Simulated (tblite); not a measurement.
Geometry relaxation of C2H8N2OSi

The run: geometry relaxation of C2H8N2OSi, SMILES CNC(=O)[SiH2]N. Method and program: GFN2-xTB geometry optimisation, gas phase (tblite 0.8.0).

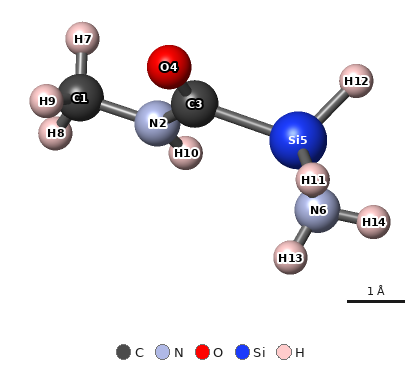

Fig. 1: The starting structure (ball-and-stick view, seen at a tilt; atoms are numbered from 1 in the order of the input).

## The input
```
{"job": {"xc": "GFN2-xTB", "basis": "xTB", "kind": "relax"}, "charge": 0, "multiplicity": 1}
C      2.330100    -0.748500     0.155200
N      0.918900    -0.513000    -0.107900
C      0.340700     0.702100     0.150600
O      0.902300     1.708900     0.562700
Si    -1.556700     0.866300    -0.209100
N     -2.106300    -0.468500    -1.161300
H      2.457300    -0.922100     1.222000
H      2.646800    -1.619000    -0.405600
H      2.913300     0.123500    -0.142800
H      0.333800    -1.283000    -0.419700
H     -1.905900     2.047400    -1.042600
H     -2.392700     0.833400     1.010200
H     -1.771100    -0.324800    -2.099300
H     -3.111000    -0.403100    -1.219200
```

The first line tells a small driver script what to run in tblite; the rest is the geometry in Å.

Hardware: 1 CPU thread, shared host.

Run as:
```bash
OMP_NUM_THREADS=1 python <driver script> task.json out
```

## The program's output
```
step      E/eV     max force
  0    -544.19133    1.100
  1    -544.24611    0.668
  2    -544.30545    0.520
  3    -544.32366    0.518
  4    -544.36529    0.500
  5    -544.39519    0.542
  6    -544.42482    0.487
  7    -544.43690    0.260
  8    -544.44503    0.239
  9    -544.45219    0.246
 10    -544.45846    0.285
 11    -544.46308    0.183
 12    -544.46548    0.110
 13    -544.46711    0.096
 14    -544.46897    0.143
 15    -544.47070    0.139
 16    -544.47188    0.086
 17    -544.47272    0.079
 18    -544.47370    0.088
 19    -544.47503    0.102
 20    -544.47640    0.099
 21    -544.47745    0.084
 22    -544.47839    0.095
 23    -544.47964    0.097
 24    -544.48123    0.122
 25    -544.48264    0.096
 26    -544.48360    0.085
 27    -544.48443    0.080
 28    -544.48556    0.123
 29    -544.48743    0.180
 30    -544.48991    0.177
 31    -544.49257    0.143
 32    -544.49505    0.130
 33    -544.49744    0.111
 34    -544.49976    0.130
 35    -544.50157    0.097
 36    -544.50258    0.082
 37    -544.50326    0.081
 38    -544.50390    0.075
 39    -544.50514    0.056
 40    -544.50574    0.067
 41    -544.50631    0.054
 42    -544.50673    0.053
 43    -544.50723    0.053
 44    -544.50780    0.056
 45    -544.50850    0.074
 46    -544.50935    0.067
 47    -544.51027    0.059
 48    -544.51095    0.059
 49    -544.51131    0.051
 50    -544.51156    0.053
 51    -544.51183    0.045
 52    -544.51258    0.055
 53    -544.51300    0.058
 54    -544.51342    0.060
 55    -544.51376    0.060
 56    -544.51425    0.052
 57    -544.51484    0.074
 58    -544.51537    0.068
 59    -544.51571    0.040
 60    -544.51596    0.042
 61    -544.51621    0.052
 62    -544.51644    0.043
 63    -544.51657    0.024
 64    -544.51657    0.024
 65    -544.51661    0.017
 66    -544.51670    0.026
 67    -544.51672    0.020
 68    -544.51675    0.021
 69    -544.51680    0.015
 70    -544.51683    0.020
 71    -544.51688    0.021
 72    -544.51691    0.015
 73    -544.51694    0.012
 74    -544.51696    0.014
 75    -544.51699    0.017
 76    -544.51703    0.020
 77    -544.51707    0.015
 78    -544.51710    0.014
 79    -544.51712    0.016
 80    -544.51716    0.017
 81    -544.51720    0.018
 82    -544.51724    0.016
 83    -544.51727    0.016
 84    -544.51730    0.015
 85    -544.51734    0.022
 86    -544.51738    0.026
 87    -544.51741    0.017
 88    -544.51743    0.011
 89    -544.51744    0.010
 90    -544.51746    0.016
 91    -544.51748    0.017
 92    -544.51749    0.009
 93    -544.51750    0.010
 94    -544.51751    0.014
 95    -544.51753    0.018
 96    -544.51755    0.019
 97    -544.51756    0.010
 98    -544.51757    0.006
 99    -544.51757    0.007
100    -544.51758    0.013
101    -544.51759    0.013
102    -544.51759    0.007
103    -544.51760    0.005
104    -544.51760    0.008
105    -544.51761    0.013
106    -544.51762    0.013
107    -544.51763    0.008
108    -544.51764    0.009
109    -544.51765    0.013
110    -544.51766    0.016
111    -544.51768    0.015
112    -544.51769    0.009
113    -544.51770    0.007
114    -544.51771    0.010
115    -544.51771    0.009
116    -544.51772    0.004
117    -544.51772    0.004
118    -544.51772    0.006
119    -544.51773    0.007
120    -544.51773    0.006
121    -544.51774    0.006
122    -544.51774    0.005
123    -544.51775    0.005
124    -544.51775    0.005
125    -544.51775    0.007
126    -544.51776    0.008
127    -544.51777    0.008
128    -544.51777    0.007
129    -544.51778    0.005
130    -544.51778    0.005
131    -544.51778    0.006
132    -544.51779    0.011
133    -544.51780    0.015
134    -544.51781    0.012
135    -544.51783    0.011
136    -544.51784    0.010
137    -544.51785    0.012
138    -544.51786    0.011
139    -544.51787    0.005
140    -544.51787    0.004
141    -544.51788    0.004
142    -544.51788    0.005
143    -544.51788    0.003
```

## Trajectory as extended XYZ (Å, eV, eV/Å), 12 frames, from step=0 to step=143
```
14
Properties=species:S:1:pos:R:3:forces:R:3 step=0 energy=-544.19133
C     2.3301   -0.7485    0.1552   -0.4620  -0.0680  -0.0260
N     0.9189   -0.5130   -0.1079   -0.0830   1.0880   0.1390
C     0.3407    0.7021    0.1506   -0.7140  -0.2000  -0.3370
O     0.9023    1.7089    0.5627    0.3570  -0.8620  -0.1450
Si   -1.5567    0.8663   -0.2091   -0.0990   0.5370   0.3540
N    -2.1063   -0.4685   -1.1613   -0.0960  -0.0250  -0.1160
H     2.4573   -0.9221    1.2220    0.2570  -0.0390   0.1240
H     2.6468   -1.6190   -0.4056    0.1490  -0.1020  -0.0510
H     2.9133    0.1235   -0.1428   -0.1000  -0.0080   0.0500
H     0.3338   -1.2830   -0.4197    0.2030   0.3960   0.1870
H    -1.9059    2.0474   -1.0426    0.3570   0.1120   0.4570
H    -2.3927    0.8334    1.0102    0.3240   0.0610  -0.1500
H    -1.7711   -0.3248   -2.0993    0.0830  -0.4570  -0.4150
H    -3.1110   -0.4031   -1.2192   -0.1760  -0.4330  -0.0720
14
Properties=species:S:1:pos:R:3:forces:R:3 step=13 energy=-544.46711
C     2.2801   -0.7373    0.1547   -0.0510   0.0140   0.0180
N     0.8832   -0.4806   -0.1205   -0.0500   0.0190  -0.0680
C     0.2980    0.7144    0.1110    0.0180   0.0440  -0.0410
O     0.9291    1.6638    0.5489   -0.0030   0.0030  -0.0390
Si   -1.5732    0.9223   -0.2545    0.0340   0.0480   0.0540
N    -2.1186   -0.4172   -1.2060    0.0480  -0.0770   0.0070
H     2.4399   -0.9233    1.2189    0.0290  -0.0580   0.0460
H     2.6189   -1.5953   -0.4221   -0.0020   0.0240  -0.0020
H     2.8544    0.1464   -0.1208   -0.0030   0.0280  -0.0030
H     0.3008   -1.2523   -0.3942   -0.0550  -0.0650  -0.0120
H    -1.7524    2.2466   -0.8523    0.0120   0.0360  -0.0180
H    -2.2993    0.8365    1.0090   -0.0520  -0.0480   0.0310
H    -1.7519   -0.5273   -2.1385    0.0880  -0.0070  -0.0370
H    -3.1098   -0.5972   -1.2402   -0.0130   0.0400   0.0630
14
Properties=species:S:1:pos:R:3:forces:R:3 step=26 energy=-544.48360
C     2.2418   -0.7421    0.1475    0.0150   0.0030   0.0240
N     0.8530   -0.4759   -0.1490    0.0160   0.0040   0.0080
C     0.3086    0.7407    0.0769   -0.0150  -0.0040  -0.0580
O     0.9879    1.6822    0.4554   -0.0660   0.0120  -0.0080
Si   -1.5701    0.9442   -0.2357    0.0140   0.0010   0.0140
N    -2.0648   -0.4202   -1.1798    0.0270  -0.0120   0.0290
H     2.3765   -0.9770    1.2068    0.0350  -0.0770   0.0100
H     2.6123   -1.5640   -0.4620   -0.0260   0.0130  -0.0080
H     2.8051    0.1656   -0.0674    0.0180   0.0000  -0.0060
H     0.2489   -1.2509   -0.3685   -0.0230   0.0260   0.0300
H    -1.7548    2.2752   -0.8193   -0.0410   0.0030   0.0050
H    -2.3309    0.7872    1.0046    0.0400   0.0330   0.0130
H    -1.6594   -0.5593   -2.0934   -0.0210   0.0040   0.0050
H    -3.0550   -0.6060   -1.2227    0.0280  -0.0070  -0.0590
14
Properties=species:S:1:pos:R:3:forces:R:3 step=39 energy=-544.50514
C     2.2067   -0.7683    0.1484    0.0240  -0.0060   0.0090
N     0.8235   -0.4472   -0.1175    0.0150  -0.0030   0.0400
C     0.3119    0.7984    0.0155    0.0350   0.0180   0.0170
O     1.0093    1.7643    0.2809    0.0100  -0.0380  -0.0150
Si   -1.5807    0.9623   -0.2182   -0.0220  -0.0050  -0.0420
N    -1.9973   -0.4338   -1.1551   -0.0180  -0.0150  -0.0460
H     2.3344   -1.1671    1.1603   -0.0030   0.0030  -0.0330
H     2.5710   -1.5032   -0.5710   -0.0150   0.0450  -0.0040
H     2.7847    0.1523    0.0610   -0.0470  -0.0280   0.0110
H     0.1803   -1.2112   -0.2569    0.0250   0.0330   0.0250
H    -1.8774    2.2770   -0.7909    0.0170   0.0070  -0.0150
H    -2.2798    0.7957    1.0557    0.0030  -0.0320   0.0090
H    -1.5116   -0.5803   -2.0293   -0.0390   0.0060   0.0310
H    -2.9757   -0.6392   -1.2894    0.0160   0.0140   0.0120
14
Properties=species:S:1:pos:R:3:forces:R:3 step=52 energy=-544.51258
C     2.2004   -0.7725    0.1576   -0.0150  -0.0060   0.0090
N     0.8097   -0.4425   -0.0450    0.0150   0.0000   0.0050
C     0.3208    0.8170    0.0047    0.0130  -0.0380  -0.0170
O     1.0353    1.7854    0.2035   -0.0120   0.0070  -0.0120
Si   -1.5750    0.9621   -0.2322    0.0240   0.0300   0.0230
N    -1.9950   -0.4335   -1.1669   -0.0010  -0.0040   0.0250
H     2.3556   -1.2580    1.1259   -0.0090  -0.0080  -0.0390
H     2.5540   -1.4329   -0.6375    0.0120   0.0410   0.0350
H     2.7590    0.1625    0.1395    0.0030  -0.0080  -0.0070
H     0.1547   -1.1967   -0.1729    0.0180  -0.0250   0.0150
H    -1.8820    2.2749   -0.8029    0.0000   0.0010   0.0070
H    -2.2488    0.7583    1.0509   -0.0260   0.0140  -0.0050
H    -1.5144   -0.5919   -2.0396   -0.0070   0.0060  -0.0310
H    -2.9750   -0.6327   -1.2917   -0.0150  -0.0090  -0.0090
14
Properties=species:S:1:pos:R:3:forces:R:3 step=65 energy=-544.51661
C     2.2100   -0.7699    0.1674   -0.0100  -0.0020   0.0040
N     0.8111   -0.4560    0.0009   -0.0020  -0.0050  -0.0080
C     0.3223    0.8039   -0.0109    0.0090   0.0050  -0.0130
O     1.0421    1.7801    0.1239   -0.0120   0.0050  -0.0010
Si   -1.5747    0.9602   -0.2371    0.0080   0.0020   0.0070
N    -2.0048   -0.4301   -1.1767   -0.0090   0.0110   0.0040
H     2.3776   -1.3275    1.0918    0.0100   0.0030  -0.0020
H     2.5764   -1.3584   -0.6769    0.0060   0.0110   0.0100
H     2.7494    0.1756    0.2134   -0.0120  -0.0110   0.0060
H     0.1616   -1.2202   -0.0918    0.0010  -0.0040  -0.0080
H    -1.8698    2.2800   -0.7995    0.0090  -0.0090  -0.0040
H    -2.2689    0.7651    1.0368    0.0080  -0.0020   0.0030
H    -1.5460   -0.5725   -2.0647   -0.0020   0.0050   0.0080
H    -2.9871   -0.6307   -1.2834   -0.0040  -0.0070  -0.0060
14
Properties=species:S:1:pos:R:3:forces:R:3 step=78 energy=-544.51710
C     2.2090   -0.7682    0.1707    0.0070  -0.0080   0.0040
N     0.8107   -0.4592   -0.0060    0.0110  -0.0020  -0.0090
C     0.3214    0.8005   -0.0183    0.0080  -0.0020  -0.0070
O     1.0399    1.7776    0.1170    0.0010   0.0010   0.0030
Si   -1.5747    0.9590   -0.2351   -0.0060   0.0030  -0.0040
N    -2.0122   -0.4294   -1.1737   -0.0030   0.0000  -0.0050
H     2.3724   -1.3283    1.0942    0.0030  -0.0020   0.0050
H     2.5881   -1.3507   -0.6717   -0.0020   0.0030  -0.0020
H     2.7434    0.1794    0.2255   -0.0080   0.0000   0.0060
H     0.1637   -1.2247   -0.1065    0.0040   0.0060   0.0010
H    -1.8614    2.2781   -0.8022   -0.0070  -0.0020   0.0040
H    -2.2566    0.7662    1.0455   -0.0030   0.0020  -0.0030
H    -1.5507   -0.5701   -2.0604    0.0030  -0.0040  -0.0040
H    -2.9938   -0.6305   -1.2855   -0.0080   0.0050   0.0110
14
Properties=species:S:1:pos:R:3:forces:R:3 step=91 energy=-544.51748
C     2.2132   -0.7678    0.1763   -0.0030   0.0050  -0.0010
N     0.8166   -0.4620   -0.0213    0.0000   0.0040   0.0000
C     0.3248    0.7972   -0.0298   -0.0030  -0.0030   0.0020
O     1.0420    1.7744    0.1123   -0.0040   0.0010   0.0000
Si   -1.5731    0.9590   -0.2391    0.0140  -0.0090   0.0000
N    -2.0227   -0.4288   -1.1723   -0.0020  -0.0010  -0.0010
H     2.3638   -1.3358    1.0972   -0.0020  -0.0020  -0.0020
H     2.6103   -1.3390   -0.6655   -0.0060   0.0000  -0.0010
H     2.7400    0.1828    0.2497    0.0040  -0.0010   0.0040
H     0.1710   -1.2285   -0.1232    0.0040   0.0040   0.0000
H    -1.8664    2.2789   -0.8003    0.0030   0.0030  -0.0050
H    -2.2469    0.7697    1.0465   -0.0010  -0.0020   0.0010
H    -1.5665   -0.5784   -2.0603   -0.0020   0.0010   0.0000
H    -3.0067   -0.6220   -1.2769   -0.0020  -0.0010   0.0040
14
Properties=species:S:1:pos:R:3:forces:R:3 step=104 energy=-544.51760
C     2.2150   -0.7671    0.1786    0.0030  -0.0020   0.0010
N     0.8199   -0.4592   -0.0244    0.0010  -0.0040   0.0020
C     0.3262    0.7988   -0.0318    0.0020  -0.0020   0.0010
O     1.0404    1.7777    0.1138    0.0020  -0.0010   0.0010
Si   -1.5710    0.9572   -0.2420   -0.0060   0.0050  -0.0020
N    -2.0275   -0.4310   -1.1717    0.0000   0.0030   0.0010
H     2.3592   -1.3443    1.0948   -0.0020  -0.0010   0.0000
H     2.6160   -1.3318   -0.6659   -0.0010   0.0050  -0.0020
H     2.7433    0.1814    0.2645    0.0000   0.0020  -0.0010
H     0.1752   -1.2259   -0.1298   -0.0030  -0.0020  -0.0010
H    -1.8618    2.2771   -0.8060    0.0000  -0.0060   0.0010
H    -2.2430    0.7692    1.0451    0.0020   0.0030  -0.0050
H    -1.5797   -0.5810   -2.0638    0.0020   0.0030   0.0010
H    -3.0130   -0.6217   -1.2681    0.0010  -0.0030   0.0030
14
Properties=species:S:1:pos:R:3:forces:R:3 step=117 energy=-544.51772
C     2.2156   -0.7672    0.1802   -0.0020   0.0000  -0.0020
N     0.8202   -0.4603   -0.0222   -0.0010   0.0020  -0.0010
C     0.3275    0.7982   -0.0306   -0.0030   0.0000   0.0000
O     1.0420    1.7761    0.1200   -0.0020  -0.0020   0.0000
Si   -1.5693    0.9592   -0.2462    0.0010  -0.0020   0.0000
N    -2.0276   -0.4328   -1.1696    0.0000   0.0000   0.0000
H     2.3589   -1.3567    1.0885   -0.0020   0.0000  -0.0020
H     2.6202   -1.3180   -0.6717    0.0040   0.0000   0.0000
H     2.7405    0.1821    0.2804    0.0000  -0.0020   0.0000
H     0.1766   -1.2266   -0.1377    0.0000   0.0020   0.0010
H    -1.8590    2.2757   -0.8179    0.0020  -0.0010   0.0000
H    -2.2423    0.7793    1.0412   -0.0010   0.0020  -0.0010
H    -1.5914   -0.5777   -2.0683    0.0040   0.0000   0.0020
H    -3.0126   -0.6317   -1.2527    0.0000   0.0010   0.0020
14
Properties=species:S:1:pos:R:3:forces:R:3 step=130 energy=-544.51778
C     2.2154   -0.7673    0.1785    0.0000  -0.0010   0.0010
N     0.8207   -0.4597   -0.0275   -0.0010  -0.0010   0.0030
C     0.3271    0.7984   -0.0295    0.0010   0.0010   0.0010
O     1.0411    1.7760    0.1257   -0.0010   0.0040   0.0010
Si   -1.5692    0.9605   -0.2470   -0.0010   0.0020  -0.0010
N    -2.0267   -0.4353   -1.1649    0.0000   0.0000  -0.0010
H     2.3541   -1.3661    1.0813    0.0010  -0.0020  -0.0010
H     2.6257   -1.3088   -0.6767   -0.0010   0.0000   0.0000
H     2.7390    0.1812    0.2913    0.0000   0.0010  -0.0010
H     0.1765   -1.2255   -0.1415    0.0000  -0.0020  -0.0040
H    -1.8544    2.2750   -0.8253   -0.0010   0.0000  -0.0020
H    -2.2470    0.7891    1.0389    0.0020  -0.0010   0.0010
H    -1.5919   -0.5808   -2.0643    0.0030  -0.0040   0.0010
H    -3.0113   -0.6370   -1.2456   -0.0010   0.0030   0.0010
14
Properties=species:S:1:pos:R:3:forces:R:3 step=143 energy=-544.51788
C     2.2138   -0.7676    0.1758    0.0010  -0.0010  -0.0010
N     0.8197   -0.4576   -0.0309    0.0010   0.0000   0.0010
C     0.3264    0.8005   -0.0251    0.0010   0.0000  -0.0010
O     1.0393    1.7771    0.1415    0.0010   0.0000   0.0030
Si   -1.5686    0.9644   -0.2498   -0.0030   0.0010   0.0000
N    -2.0255   -0.4402   -1.1547    0.0000   0.0000   0.0000
H     2.3489   -1.3841    1.0672   -0.0010   0.0000   0.0000
H     2.6289   -1.2917   -0.6880    0.0010  -0.0010  -0.0010
H     2.7360    0.1789    0.3094   -0.0010   0.0020  -0.0010
H     0.1764   -1.2221   -0.1585    0.0010   0.0000   0.0020
H    -1.8503    2.2738   -0.8419   -0.0010  -0.0030  -0.0010
H    -2.2499    0.8067    1.0359    0.0010   0.0010   0.0000
H    -1.5855   -0.5992   -2.0492    0.0000   0.0010   0.0000
H    -3.0103   -0.6394   -1.2384   -0.0010   0.0010  -0.0010
```

## Results in brief

- outcome: converged
- total energy: −544.5179 eV
- wall time: 0.7 s
- peak memory: 0.2 GiB

Hardware used: one thread of Arm Neoverse V1. The machine was shared with other jobs.
